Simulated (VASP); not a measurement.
# Cr monolayer on Nb(110) in VASP

Wanted: how Cr monolayer on Nb(110) relaxes, and what it costs to take an electron out.

Method: PBE, spin-polarised from a ferromagnetic start; plane waves and PAW (Nb_pv, Cr), in VASP 6.6.1.

**1. The structure**

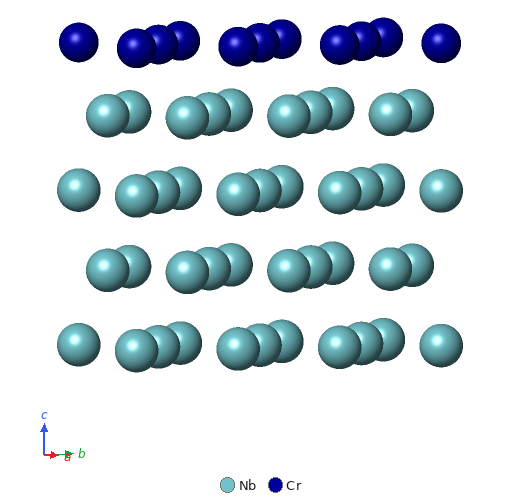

The cell as given, from the side, with the c axis up (niobium teal, chromium blue). 1×3×1 cells are drawn. Some periodic images of atoms are drawn too.

The cell holds 10 atoms: 8 Nb and 2 Cr. Cell: a = 4.667 Å, b = 3.300 Å, c = 26.120 Å, α = 90.0°, β = 90.0°, γ = 90.0°. Vacuum lies along c.

Structure file:

```cif
data_structure
_symmetry_space_group_name_H-M 'P 1'
_symmetry_Int_Tables_number 1
_cell_length_a 4.6669
_cell_length_b 3.3000
_cell_length_c 26.1204
_cell_angle_alpha 90.000
_cell_angle_beta 90.000
_cell_angle_gamma 90.000
_cell_volume 402.27
loop_
_atom_site_label
_atom_site_type_symbol
_atom_site_fract_x
_atom_site_fract_y
_atom_site_fract_z
_atom_site_occupancy
Nb1 Nb 0.00000 0.00000 0.32542 1
Nb2 Nb 0.50000 0.50000 0.32542 1
Nb3 Nb 0.00000 0.50000 0.41475 1
Nb4 Nb 0.50000 0.00000 0.41475 1
Nb5 Nb 0.00000 0.00000 0.50409 1
Nb6 Nb 0.50000 0.50000 0.50409 1
Nb7 Nb 0.00000 0.50000 0.59342 1
Nb8 Nb 0.50000 0.00000 0.59342 1
Cr9 Cr 0.00000 0.00000 0.67458 1
Cr10 Cr 0.50000 0.50000 0.67458 1
```

**2. Relaxing the slab**

All atoms relax at the fixed cell.

INCAR

```
SYSTEM = Nb4Cr
PREC = Normal
ENCUT = 300
EDIFF = 1E-05
NELM = 120
ISMEAR = -1
SIGMA = 0.1
LREAL = .FALSE.
ALGO = Fast
GGA = PE
NBANDS = 71
ISPIN = 2
MAGMOM = 0 0 0 0 0 0 0 0 3 3
LASPH = .TRUE.
LMAXMIX = 4
LORBIT = 11
LWAVE = .FALSE.
LCHARG = .FALSE.
KPAR = 4
IBRION = 2
NSW = 40
ISIF = 2
EDIFFG = -0.03
POTIM = 0.4
MAXMIX = 40
IDIPOL = 3
LDIPOL = .TRUE.
DIPOL = 0.5 0.5 0.502
```

POSCAR

```
Nb4Cr
1.0
    4.6669047558      0.0000000000      0.0000000000
    0.0000000000      3.3000000000      0.0000000000
    0.0000000000      0.0000000000     26.1203839893
Nb Cr
8 2
Direct
    0.0000000000      0.0000000000      0.3254163493
    0.5000000000      0.5000000000      0.3254163493
    0.0000000000      0.5000000000      0.4147508851
    0.5000000000      0.0000000000      0.4147508851
    0.0000000000      0.0000000000      0.5040854208
    0.5000000000      0.5000000000      0.5040854208
    0.0000000000      0.5000000000      0.5934199566
    0.5000000000      0.0000000000      0.5934199566
    0.0000000000      0.0000000000      0.6745836507
    0.5000000000      0.5000000000      0.6745836507
```

KPOINTS

```
Automatic mesh
0
Gamma
6 8 1
0 0 0
```

PAW data sets: Nb_pv and Cr (PBE family, release 64).

On the command line:

```bash
$ mpirun -np 4 vasp_std
```

The log of the run:

```text
[banner, memory and clock lines left out]
running    4 mpi-ranks, on    1 nodes
 distrk:  each k-point on    1 cores,    4 groups
 distr:  one band on    1 cores,    1 groups

 POSCAR found type information on POSCAR NbCr
 POSCAR found :  2 types and      10 ions
 LDA part: xc-table for (Slater+PW92), standard interpolation
 POSCAR, INCAR and KPOINTS ok, starting setup
 FFT: planning ... GRIDC
 FFT: planning ... GRID_SOFT
 FFT: planning ... GRID
 WAVECAR not read
 entering main loop
       N       E                     dE             d eps       ncg     rms          rms(c)
DAV:   1     0.892843922186E+03    0.89284E+03   -0.39376E+04  6968   0.900E+02
DAV:   2    -0.337832456374E+02   -0.92663E+03   -0.88182E+03  6125   0.492E+02
DAV:   3    -0.104151393334E+03   -0.70368E+02   -0.64358E+02  8504   0.119E+02
DAV:   4    -0.109486017004E+03   -0.53346E+01   -0.51224E+01  8840   0.333E+01
DAV:   5    -0.109827571317E+03   -0.34155E+00   -0.33624E+00  9376   0.748E+00    0.576E+01
RMM:   6    -0.416916688207E+03   -0.30709E+03   -0.41940E+02  7351   0.125E+02    0.164E+02
RMM:   7    -0.244087911283E+03    0.17283E+03   -0.11787E+02  7027   0.556E+01    0.877E+01
RMM:   8    -0.141891416537E+03    0.10220E+03   -0.10851E+02  6332   0.543E+01    0.444E+01
RMM:   9    -0.295462306108E+03   -0.15357E+03   -0.10266E+02  7331   0.471E+01    0.557E+01
RMM:  10    -0.119399052982E+03    0.17606E+03   -0.30952E+01  6458   0.269E+01    0.409E+01
RMM:  11    -0.926222935021E+02    0.26777E+02   -0.12135E+01  6373   0.160E+01    0.242E+01
RMM:  12    -0.913206957399E+02    0.13016E+01   -0.50189E+00  6948   0.726E+00    0.187E+01
RMM:  13    -0.914175090897E+02   -0.96813E-01   -0.19785E+00  7519   0.315E+00    0.166E+01
RMM:  14    -0.904777012323E+02    0.93981E+00   -0.13279E+00  7016   0.402E+00    0.127E+01
RMM:  15    -0.905263062890E+02   -0.48605E-01   -0.54114E-01  8080   0.170E+00    0.127E+01
RMM:  16    -0.904182439278E+02    0.10806E+00   -0.13956E-01  7458   0.100E+00    0.130E+01
RMM:  17    -0.905127748125E+02   -0.94531E-01   -0.74896E-02  7361   0.759E-01    0.132E+01
RMM:  18    -0.907019802296E+02   -0.18921E+00   -0.61971E-01  8626   0.335E+00    0.112E+01
RMM:  19    -0.907374813662E+02   -0.35501E-01   -0.22380E-01  7634   0.930E-01    0.116E+01
RMM:  20    -0.923005614240E+02   -0.15631E+01   -0.30155E+00  9681   0.711E+00    0.992E+00
RMM:  21    -0.923107572547E+02   -0.10196E-01   -0.41276E-01  8376   0.246E+00    0.106E+01
RMM:  22    -0.928658038122E+02   -0.55505E+00   -0.26359E-01  7896   0.128E+00    0.956E+00
RMM:  23    -0.933787152242E+02   -0.51291E+00   -0.56719E-01  8504   0.200E+00    0.829E+00
RMM:  24    -0.938073174141E+02   -0.42860E+00   -0.10029E+00  8980   0.250E+00    0.569E+00
RMM:  25    -0.940741159525E+02   -0.26680E+00   -0.45491E-01  8455   0.154E+00    0.535E+00
RMM:  26    -0.941807119319E+02   -0.10660E+00   -0.22481E-01  8206   0.868E-01    0.465E+00
RMM:  27    -0.941947600914E+02   -0.14048E-01   -0.66725E-02  8559   0.405E-01    0.470E+00
RMM:  28    -0.941919771656E+02    0.27829E-02   -0.23487E-02  7310   0.219E-01    0.475E+00
RMM:  29    -0.941863879468E+02    0.55892E-02   -0.11090E-02  7195   0.169E-01    0.486E+00
RMM:  30    -0.942078674319E+02   -0.21479E-01   -0.20842E-02  7809   0.419E-01    0.454E+00
[...]
RMM:  43    -0.943436363123E+02   -0.43339E-02   -0.41207E-03  8278   0.170E-01    0.521E-01
RMM:  44    -0.943452238842E+02   -0.15876E-02   -0.32629E-03  8281   0.186E-01    0.350E-01
RMM:  45    -0.943461198113E+02   -0.89593E-03   -0.14775E-03  7638   0.109E-01    0.262E-01
RMM:  46    -0.943447356901E+02    0.13841E-02   -0.34713E-03  8494   0.202E-01    0.201E-01
RMM:  47    -0.943450077663E+02   -0.27208E-03   -0.73307E-04  6720   0.900E-02    0.139E-01
RMM:  48    -0.943457149510E+02   -0.70718E-03   -0.50983E-04  6273   0.617E-02    0.108E-01
RMM:  49    -0.943460560522E+02   -0.34110E-03   -0.30449E-04  6004   0.385E-02    0.783E-02
RMM:  50    -0.943462377454E+02   -0.18169E-03   -0.13319E-04  5674   0.360E-02    0.415E-02
RMM:  51    -0.943463478781E+02   -0.11013E-03   -0.12688E-04  5679   0.305E-02    0.210E-02
RMM:  52    -0.943463844061E+02   -0.36528E-04   -0.27183E-05  4407   0.259E-02    0.169E-02
RMM:  53    -0.943464236456E+02   -0.39240E-04   -0.11765E-05  3888   0.133E-02    0.831E-03
RMM:  54    -0.943464313762E+02   -0.77307E-05   -0.53398E-06  3672   0.117E-02
   1 F= -.94346431E+02 E0= -.94121938E+02  d E =-.943464E+02  mag=     6.2171
 curvature:   0.00 expect dE= 0.000E+00 dE for cont linesearch  0.000E+00
 trial: gam= 0.00000 g(F)=  0.398E-01 g(S)=  0.000E+00 ort = 0.000E+00 (trialstep = 0.100E+01)
 search vector abs. value=  0.398E-01
 bond charge predicted
       N       E                     dE             d eps       ncg     rms          rms(c)
DAV:   1    -0.943002148456E+02    0.46209E-01   -0.49738E+00  7376   0.158E+01    0.110E+00
RMM:   2    -0.943275664293E+02   -0.27352E-01   -0.68436E-01  7588   0.422E+00    0.902E-01
RMM:   3    -0.943551814029E+02   -0.27615E-01   -0.15075E-01  7915   0.189E+00    0.687E-01
RMM:   4    -0.943623367460E+02   -0.71553E-02   -0.18803E-02  6714   0.790E-01    0.464E-01
RMM:   5    -0.943776374899E+02   -0.15301E-01   -0.12102E-02  7000   0.356E-01    0.317E-01
RMM:   6    -0.943782487090E+02   -0.61122E-03   -0.61183E-03  6979   0.248E-01    0.206E-01
RMM:   7    -0.943784179400E+02   -0.16923E-03   -0.15414E-03  7161   0.140E-01    0.161E-01
RMM:   8    -0.943787577058E+02   -0.33977E-03   -0.52788E-04  6543   0.818E-02    0.111E-01
RMM:   9    -0.943789220080E+02   -0.16430E-03   -0.28501E-04  6763   0.668E-02    0.747E-02
RMM:  10    -0.943793783127E+02   -0.45630E-03   -0.40649E-04  6914   0.678E-02    0.506E-02
RMM:  11    -0.943793564009E+02    0.21912E-04   -0.15850E-04  6164   0.375E-02    0.320E-02
RMM:  12    -0.943793439035E+02    0.12497E-04   -0.33967E-05  4397   0.246E-02    0.223E-02
RMM:  13    -0.943793590039E+02   -0.15100E-04   -0.11573E-05  3825   0.208E-02    0.121E-02
RMM:  14    -0.943793950521E+02   -0.36048E-04   -0.57195E-06  3634   0.133E-02    0.876E-03
RMM:  15    -0.943793995084E+02   -0.44562E-05   -0.33118E-06  3556   0.110E-02
   2 F= -.94379400E+02 E0= -.94153179E+02  d E =-.329681E-01  mag=     6.0886
[...]
3 F= -.94402910E+02 E0= -.94172190E+02  d E =-.564784E-01  mag=     5.8034
[...]
4 F= -.94402967E+02 E0= -.94172563E+02  d E =-.565361E-01  mag=     5.8224
[...]
5 F= -.94402993E+02 E0= -.94172435E+02  d E =-.565612E-01  mag=     5.8129
[...]
6 F= -.94403542E+02 E0= -.94172761E+02  d E =-.549238E-03  mag=     5.7891
 trial-energy change:   -0.000549  1 .order   -0.000541   -0.000666   -0.000417
 step:   3.6555(harm=  3.6555)  dis= 0.00457  next Energy=   -94.403883 (dE=-0.891E-03)
 bond charge predicted
       N       E                     dE             d eps       ncg     rms          rms(c)
DAV:   1    -0.943994394746E+02    0.40979E-02   -0.30560E-01  6752   0.382E+00    0.273E-01
RMM:   2    -0.944028104862E+02   -0.33710E-02   -0.31814E-02  7278   0.951E-01    0.952E-02
RMM:   3    -0.944037291405E+02   -0.91865E-03   -0.70088E-03  8016   0.393E-01    0.352E-02
RMM:   4    -0.944038675215E+02   -0.13838E-03   -0.84657E-04  8038   0.136E-01    0.855E-03
RMM:   5    -0.944038753899E+02   -0.78685E-05   -0.82887E-05  5476   0.420E-02
   7 F= -.94403875E+02 E0= -.94172689E+02  d E =-.882819E-03  mag=     5.7481
 curvature:  -1.91 expect dE=-0.114E-03 dE for cont linesearch -0.107E-04
 trial: gam= 0.15455 g(F)=  0.598E-04 g(S)=  0.000E+00 ort =-0.534E-04 (trialstep = 0.182E+01)
 search vector abs. value=  0.554E-04
 reached required accuracy - stopping structural energy minimisation
```

Wall time 15 min (4 MPI ranks of Intel Xeon Platinum 8175M at 2.50GHz (Skylake/Cascade Lake), shared host); peak memory 1.8 GiB.

The logs omit lines about the potential files and the build; timing stands in the text.

From OUTCAR (step 2):

```text
ion  position               nearest neighbor table
   1  0.000  0.000  0.325-   2 2.86   2 2.86   2 2.86   2 2.86   3 2.86   3 2.86   4 3.30   4 3.30

  LATTYP: Found a simple orthorhombic cell.
 ALAT       =     3.3000000000
 B/A-ratio  =     1.4142135624
 C/A-ratio  =     7.9152678755

 Subroutine GETGRP returns: Found  4 space group operations
 (whereof  4 operations were pure point group operations)

The static configuration has the point symmetry C_2v.

 Found     20 irreducible k-points:

   k-points           NKPTS =     20   k-points in BZ     NKDIM =     20   number of bands    NBANDS=     71

   dimension x,y,z NGX =    20 NGY =   14 NGZ =  112
   dimension x,y,z NGXF=    40 NGYF=   28 NGZF=  224

   ENCUT  =  300.0 eV  22.05 Ry    4.70 a.u.   6.59  4.66 36.89*2*pi/ulx,y,z

   NELECT =     100.0000    total number of electrons

 k-points in reciprocal lattice and weights: Automatic mesh
   0.00000000  0.00000000  0.00000000       0.021
   0.16666667  0.00000000  0.00000000       0.042
   0.33333333  0.00000000  0.00000000       0.042
   0.50000000  0.00000000  0.00000000       0.021
   0.00000000  0.12500000  0.00000000       0.042
   0.16666667  0.12500000  0.00000000       0.083
   0.33333333  0.12500000  0.00000000       0.083
   0.50000000  0.12500000  0.00000000       0.042
   0.00000000  0.25000000  0.00000000       0.042
[...]
0.33333333  0.50000000  0.00000000       0.042
   0.50000000  0.50000000  0.00000000       0.021

 dipolmoment           0.000000      0.000000     -0.081280 electrons x Angstroem

 average (electrostatic) potential at core
       1 -40.2976       2 -40.2976       3 -40.0203       4 -40.0203       5 -40.0287
       6 -40.0287       7 -40.1426       8 -40.1426       9 -48.4655      10 -48.4655

 E-fermi :   0.0624

 spin component 1
 k-point     1 :       0.0000    0.0000    0.0000
  band No.  band energies     occupation
    ...
     46      -0.5346      0.99745
     47      -0.3667      0.98649
     48      -0.3631      0.98601
     49      -0.2928      0.97212
     50      -0.1034      0.84003
     51       0.1021      0.40204
     52       0.1625      0.26880
     53       0.3806      0.03983
     54       0.5302      0.00921
     55       0.5559      0.00714
    ...

 k-point     2 :       0.1667    0.0000    0.0000
  band No.  band energies     occupation
    ...
     46      -0.7407      0.99967
     47      -0.5026      0.99649
     48      -0.2994      0.97387
     49      -0.1854      0.92256
     50      -0.1234      0.86501
     51       0.1819      0.23244
     52       0.2914      0.09199
     53       0.3706      0.04387
     54       0.3949      0.03471
     55       0.4479      0.02073
    ...

 k-point     3 :       0.3333    0.0000    0.0000
  band No.  band energies     occupation
    ...
     48      -0.3996      0.99025
     49      -0.2844      0.96976
     50      -0.2500      0.95789
     51      -0.0144      0.68317
     52       0.0118      0.62385
     53       0.1889      0.22016
     54       0.2335      0.15307
     55       0.5198      0.01022
     56       0.6637      0.00244
     57       0.7006      0.00169
    ...

 k-point     4 :       0.5000    0.0000    0.0000
  band No.  band energies     occupation
    ...
     48      -0.6691      0.99933
     49      -0.2702      0.96531
     50      -0.2702      0.96531
     51       0.0258      0.59054
     52       0.0258      0.59054
     53       0.2510      0.13165
     54       0.2510      0.13165
     55       0.7350      0.00120
     56       0.7350      0.00120
     57       0.9740      0.00011
    ...

 k-point     5 :       0.0000    0.1250    0.0000
  band No.  band energies     occupation
    ...
     47      -0.5798      0.99838
     48      -0.5525      0.99787
     49      -0.3469      0.98358
     50      -0.2244      0.94623
     51       0.0180      0.60931
     52       0.0857      0.44212
     53       0.1262      0.34574
     54       0.1521      0.28974
     55       0.2674      0.11408
     56       0.6319      0.00335
    ...

 k-point     6 :       0.1667    0.1250    0.0000
  band No.  band energies     occupation
    ...
     48      -0.4605      0.99467
     49      -0.3928      0.98956
     50      -0.2508      0.95819
     51      -0.0650      0.78139
     52       0.0424      0.54985
     53       0.1402      0.31485
     54       0.2203      0.17088
     55       0.3537      0.05153
     56       0.6762      0.00215
     57       0.8057      0.00059
    ...

  Total       -3.2527916     -2.6830671     -0.7393603      0.0000000      0.0000000      0.0000000
  in kB      -12.9552078    -10.6861111     -2.9447219      0.0000000      0.0000000      0.0000000
  external PRESSURE =      -8.8620136 kB  Pullay stress =       0.0000000 kB

  energy-cutoff  :      300.00
  volume of cell :      402.27
      direct lattice vectors                 reciprocal lattice vectors
     4.666904756  0.000000000  0.000000000     0.214274782  0.000000000  0.000000000
     0.000000000  3.300000000  0.000000000     0.000000000  0.303030303  0.000000000
     0.000000000  0.000000000 26.120383989     0.000000000  0.000000000  0.038284276

 POSITION                                       TOTAL-FORCE (eV/Angst)
 -----------------------------------------------------------------------------------
      0.00000      0.00000      8.51715         0.000000      0.000000      0.004847
      2.33345      1.65000      8.51715         0.000000      0.000000      0.004847
      0.00000      1.65000     10.79399         0.000000     -0.000000     -0.003339
      2.33345      0.00000     10.79399         0.000000      0.000000     -0.003339
      0.00000      0.00000     13.17510        -0.000000      0.000000      0.014779
      2.33345      1.65000     13.17510        -0.000000      0.000000      0.014779
      0.00000      1.65000     15.55483         0.000000     -0.000000     -0.022083
      2.33345      0.00000     15.55483         0.000000      0.000000     -0.022083
      0.00000      0.00000     17.58003         0.000000      0.000000      0.005796
      2.33345      1.65000     17.58003         0.000000      0.000000      0.005796
 -----------------------------------------------------------------------------------
    total drift:                               -0.000000     -0.000000     -0.013153

  FREE ENERGIE OF THE ION-ELECTRON SYSTEM (eV)
  ---------------------------------------------------
  free  energy   TOTEN  =       -94.4038753899 eV

  energy  without entropy=      -93.9415022684  energy(sigma->0) =      -94.17268883

 reached required accuracy - stopping structural energy minimisation

 vacuum level on the upper side and lower side of the slab         3.556         4.541

 total charge
# of ion       s       p       d       tot
------------------------------------------
    1        0.415   6.193   3.098   9.707
    2        0.415   6.193   3.098   9.707
    3        0.426   6.310   3.111   9.847
    4        0.426   6.310   3.111   9.847
    5        0.419   6.301   3.084   9.803
    6        0.419   6.301   3.084   9.803
    7        0.430   6.313   3.122   9.865
    8        0.430   6.313   3.122   9.865
    9        0.455   0.348   4.247   5.050
   10        0.455   0.348   4.247   5.050
--------------------------------------------------
tot          4.290  50.929  33.325  88.544

 magnetization (x)
# of ion       s       p       d       tot
------------------------------------------
    1        0.000  -0.000  -0.003  -0.003
    2        0.000  -0.000  -0.003  -0.003
    3       -0.001   0.001  -0.009  -0.009
    4       -0.001   0.001  -0.009  -0.009
    5        0.003  -0.000   0.016   0.019
    6        0.003  -0.000   0.016   0.019
    7       -0.013  -0.008  -0.329  -0.350
    8       -0.013  -0.008  -0.329  -0.350
    9        0.031   0.048   2.851   2.930
   10        0.031   0.048   2.851   2.930
--------------------------------------------------
tot          0.042   0.081   5.052   5.175

[... 6 further parts left out ...]
```

The magnetic state follows from one typed start and may not be the lowest. The data set Cr keeps the semicore shell frozen, which is cheaper and a little less accurate. The run keeps the 4 symmetry operations of its start, so it cannot find a distortion of lower symmetry.

Step by step:

```
step  energy less that of the first step (eV)  largest force (eV/Å)
   1                                   0.0000                0.4634
   2                                  -0.0330                0.3094
   3                                  -0.0565                0.0562
   4                                  -0.0565                0.0434
   5                                  -0.0566                0.0520
   6                                  -0.0571                0.0317
   7                                  -0.0574                0.0221
```

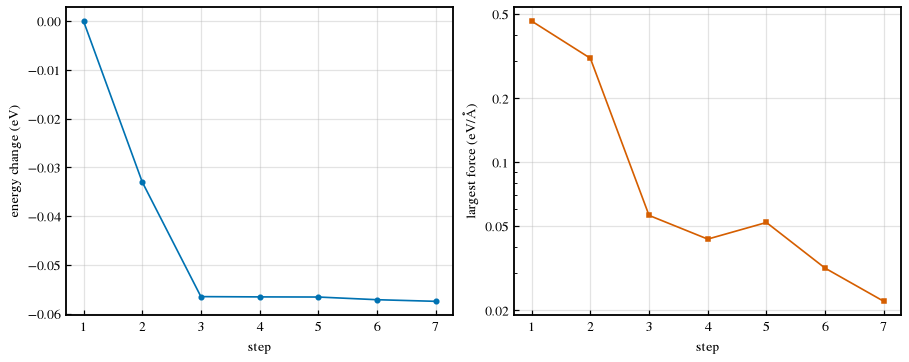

Energy and largest force along the relaxation.

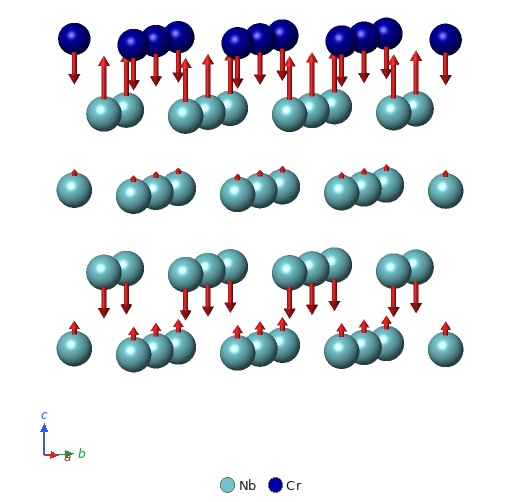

Displacements in the relaxation, exaggerated; the longest in the cell stands for 0.05 Å. 1×3×1 cells are drawn. Some periodic images of atoms are drawn too.

The atoms that moved most (Å):

```
atom     dx     dy      dz  length
 Nb7  0.000  0.000   0.054   0.054
 Nb8  0.000  0.000   0.054   0.054
Cr10  0.000  0.000  -0.040   0.040
 Cr9  0.000  0.000  -0.040   0.040
 Nb4  0.000  0.000  -0.039   0.039
 Nb3  0.000  0.000  -0.039   0.039
 Nb1  0.000  0.000   0.017   0.017
 Nb2  0.000  0.000   0.017   0.017
```

Final coordinates:

```
Nb Cr
1.0
     4.66690    0.00000    0.00000
     0.00000    3.30000    0.00000
     0.00000    0.00000   26.12038
Nb Cr
8 2
Direct
  0.00000 0.00000 0.32607
  0.50000 0.50000 0.32607
  0.00000 0.50000 0.41324
  0.50000 0.00000 0.41324
  0.00000 0.00000 0.50440
  0.50000 0.50000 0.50440
  0.00000 0.50000 0.59551
  0.50000 0.00000 0.59551
  0.00000 0.00000 0.67304
  0.50000 0.50000 0.67304
```

This step gave:

* electronic cycles: 115
* electrons: 100
* free energy (TOTEN): -94.4039 eV
* energy at zero smearing: -94.1727 eV
* Fermi energy: 0.0624 eV
* moment of the cell, from the last line of the log: 5.75 μB
* metallic: yes
* dipole moment: 0, 0, -0.08128 e·Å

Spin moment in the PAW sphere by atom:

```
atom  spin moment in the PAW sphere (μB)
 Nb1                                0.00
 Nb2                                0.00
 Nb3                               -0.01
 Nb4                               -0.01
 Nb5                                0.02
 Nb6                                0.02
 Nb7                               -0.35
 Nb8                               -0.35
 Cr9                                2.93
Cr10                                2.93
```

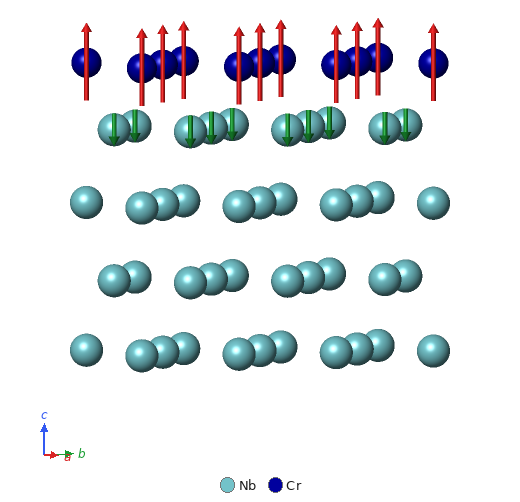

Spin moment in the PAW sphere as arrows, the longest 2.93 μB. Up and down stand for the sign. Arrows give size and sign along the axis of quantisation, drawn up and down the page. Each arrow also spans its atom, so small moments look longer than they are. The two directions have two colours. 1×3×1 cells are drawn. Some periodic images of atoms are drawn too.

The run ended after 7 ionic steps, 0.057 eV below its first step, once the forces on the free atoms met EDIFFG = -0.03.

VASP counts the dipole in electrons times Å, so a positive number points the physical dipole along −c.

(Continued in part 2 of 3.)

[Lines on the potential files, build, host, timing and source positions are cut from VASP's logs without a mark.]

[Logs are printed without paths, hosts, clocks, repeated set-up lines and the standing remarks that a program may print on its own settings, such as how far it seeks lower states.]

[Hosts, paths, dates, database ids (printed as entryN), source tags and the programs' standing remarks are cut or masked in the printed files.]

[Runs that stopped without an error message from VASP are left out.]

[In band tables of VASP the shares of atoms and orbitals are scaled to a sum of 1 inside the atoms' spheres.]
